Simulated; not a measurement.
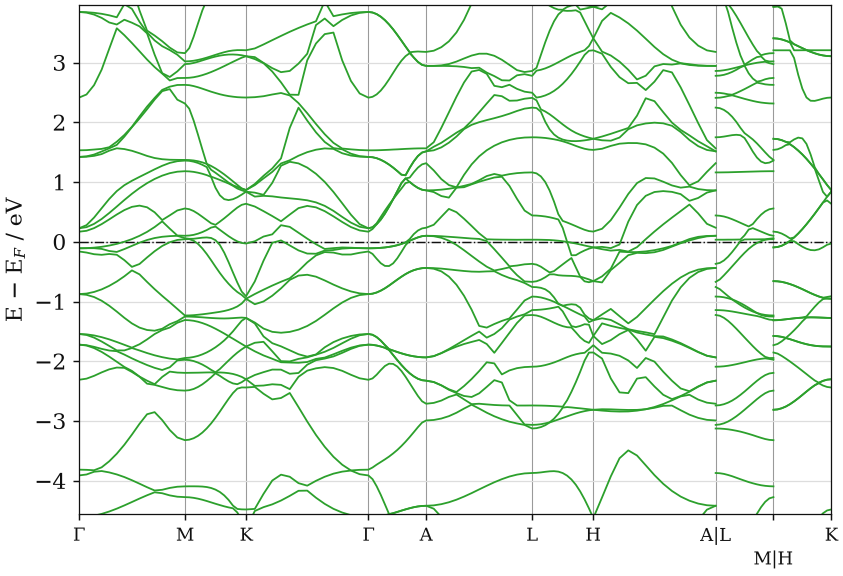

Band structure. Energies are counted from the Fermi level.

Which Bravais lattice do the labels of the path belong to?

A hexagonal (primitive) lattice: the path Γ–M–K–Γ–A–L–H–A|L–M|H–K runs through the special points of its Brillouin zone.

System: GeW₄, space group P6/mmm, 5 atoms in the cell.

```xyz
5
Lattice="4.4670 0.0000 0.0000 -2.2335 3.8685 0.0000 0.0000 0.0000 7.0927" Properties=species:S:1:pos:R:3 pbc="T T T"
Ge    0.0000    0.0000    3.5464
W     0.0000    2.5790    3.5464
W     2.2335    1.2895    3.5464
W     0.0000    0.0000    1.0853
W     0.0000    0.0000    6.0074
```

Method: DFT PBE, scalar-relativistic, plane waves, PAW, no spin polarisation, 12×12×6 k mesh, 420 eV cutoff.

Is there a gap at the Fermi level?

A metal: 4 bands cross the Fermi level along this path.

Which levels at Γ lie nearest to the Fermi level?

At Γ the nearest levels lie 0.11 eV below and 0.17 eV above the Fermi level.

The structure is an invented one, so it need not be a known or stable phase. Spin-orbit coupling is left out, which matters for W.

The PBE single point behind this (5 atoms in its input) took 2.5 min on one thread of Arm Neoverse V1, with a peak memory of 0.72 GiB. Command: `dft run input.yaml --threads 1 --pin off --max-ram 2560MiB --backend cpu --events-out ev --progress --plain --runs-dir out`. The host was shared, so the time is rough. The program was a development build.
